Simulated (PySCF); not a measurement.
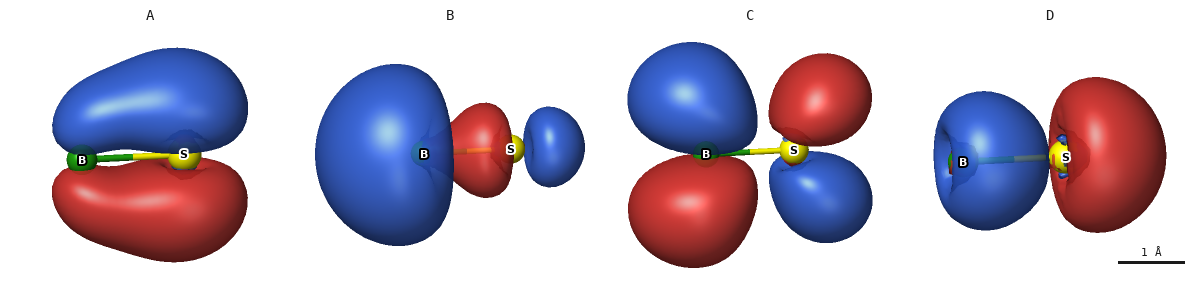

*BS (doublet). Four frontier β-spin orbitals, each drawn at the value that holds 80 % of its norm (blue and red are the two phases), in no order; of a degenerate pair one member is drawn.*

These are results of PBE0/def2-SVPD, non-relativistic Hamiltonian with scalar-relativistic core potentials where named, at a bond length of 1.618 Å (PySCF), not measurements.

Question: Label each orbital by symmetry, say whether it is occupied, and order them by energy.

Answer: Orbital D: σ, occupied in this spin, −11.55 eV; mainly on S (75 %).
Orbital A: π, occupied in this spin, −8.73 eV; mainly on S (80 %).
Orbital B: σ, empty in this spin, −3.80 eV; mainly on B (100 %).
Orbital C: π, empty in this spin, −0.82 eV; antibonding, with a node between the atoms.
